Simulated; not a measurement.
BClFGe (SMILES [F][Ge][B]Cl) (doublet)

Input

```
crystal:
  periodic: [false, false, false]
  atoms:
    - {symbol: B, position_ang: [-0.468558, -0.527536, 0.321148]}
    - {symbol: Cl, position_ang: [-1.633255, -1.762160, 0.262819]}
    - {symbol: F, position_ang: [0.799730, 1.570294, -1.054428]}
    - {symbol: Ge, position_ang: [0.998463, 0.919812, 0.600161]}
basis:
  gaussian: {orbitals: def2-TZVPD}
magnetization: {spin_polarized: true, initial_magnetization: 1}
hamiltonian: {xc: pbe0}
output: {forces: true, orbitals: {seedname: orbitals}}
```

Command:

```sh
dft run input.yaml --threads 1 --pin off --max-ram 2610MiB --events-out events.jsonl --progress --plain --runs-dir runs
```

Geometry: B3LYP-D3(BJ)/def2-SVP.

Theory: isolated molecule in a Gaussian basis; Kohn-Sham density functional theory, functional PBE0.

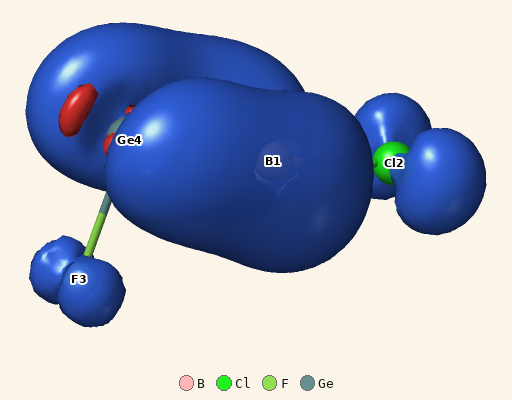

Figure 1. Isosurfaces of the spin density (α minus β) at +0.015 (blue) and −0.015 e/Å³ (red), seen at a tilt.

Q: Describe the spin distribution.

A: The unpaired spin (1 electron) lies mostly on B1 (about 0.5), Ge4 (about 0.4) and Cl2 (about 0.1), in electrons by Hirshfeld's partition.

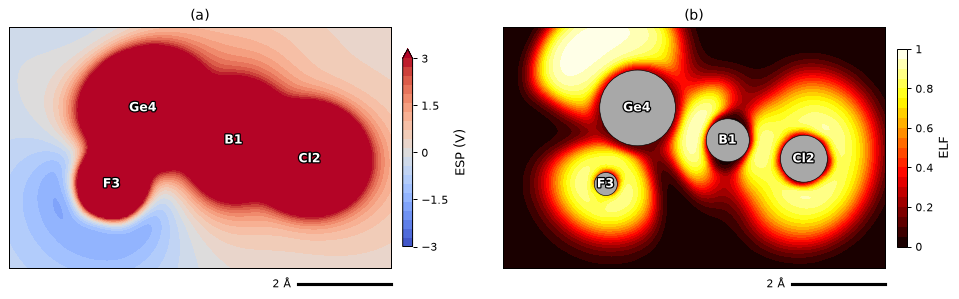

Figure 2. (a) molecular electrostatic potential; (b) electron localisation function on the molecular plane. Grey discs cover the atomic cores in the ELF map.

Q: What does the map show?

A: Atoms in the plane: B, Cl, F and Ge. B–Cl (1.70 Å): the ELF peaks at about 0.90 between the atoms: a polar covalent bond. Ge–F (1.79 Å): the ELF peaks at about 0.85 in the valence shell of F, 0.6 Å from its nucleus, and is about 0.20 at the midpoint. Ge–B (2.08 Å): the ELF peaks at about 0.95 in the valence shell of B, 0.8 Å from its nucleus, and is about 0.70 at the midpoint. The ELF also peaks beside F3 and Cl2, away from the bonds: non-bonding electrons, paired or unpaired. In this plane, outside the dense part of the molecule, the potential is most negative (−1.6 V) near F3.

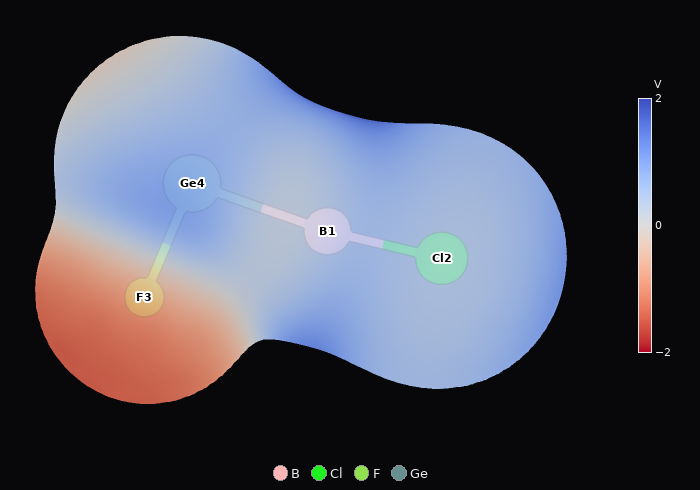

Figure 3. The molecular electrostatic potential painted on the density surface at 0.002 e/bohr³, seen across its widest extent; red is negative and blue positive.

Q: Which sites attract a positive test charge, and which a negative one?

A: A positive charge is drawn to the negative regions and a negative charge to the positive ones. The most negative region (about −1.5 V) lies over F3, the most positive (about +1.7 V) over B1. Cl2 shows a σ-hole: about +1.1 V at the tip opposite its bond, against about +0.5 V on its flanks.

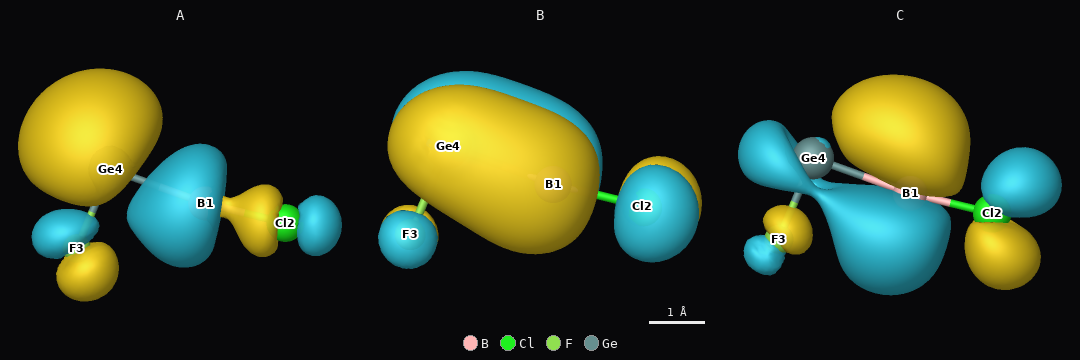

Figure 4. Three frontier orbitals at ±0.08 Å⁻³ᐟ² (yellow and cyan are the two phases), in no order.

Q: Which picture is the HOMO−1, the HOMO and the LUMO? All are α orbitals.

A: A is the HOMO−1 (α) (−7.52 eV). By Hirshfeld shares it lies mainly on Ge4 (about 60 %), B1 (about 20 %) and F3 (about 10 %); it is symmetric in the molecular plane (an in-plane orbital: σ, lone-pair or in-plane π type). B is the HOMO (α) (−5.94 eV). Its weight (Hirshfeld) is mainly on Ge4 (about 40 %), B1 (about 40 %) and Cl2 (about 15 %); it changes sign across the molecular plane (π type); π-bonding across B1–Ge4; π-antibonding (a node) across B1–Cl2. C is the LUMO (α) (−2.85 eV). By Hirshfeld shares it lies mainly on B1 (about 55 %), Ge4 (about 20 %) and Cl2 (about 20 %); it is symmetric in the molecular plane (an in-plane orbital: σ, lone-pair or in-plane π type).

Q: What is the gap between the highest occupied and lowest empty α orbitals?

A: 3.09 eV between the orbital energies.

The run behind this (4 atoms in its input) took 15 s on one thread of AMD EPYC 7B13 (Zen 3). The host was shared, so the time is rough. The program was a development build.
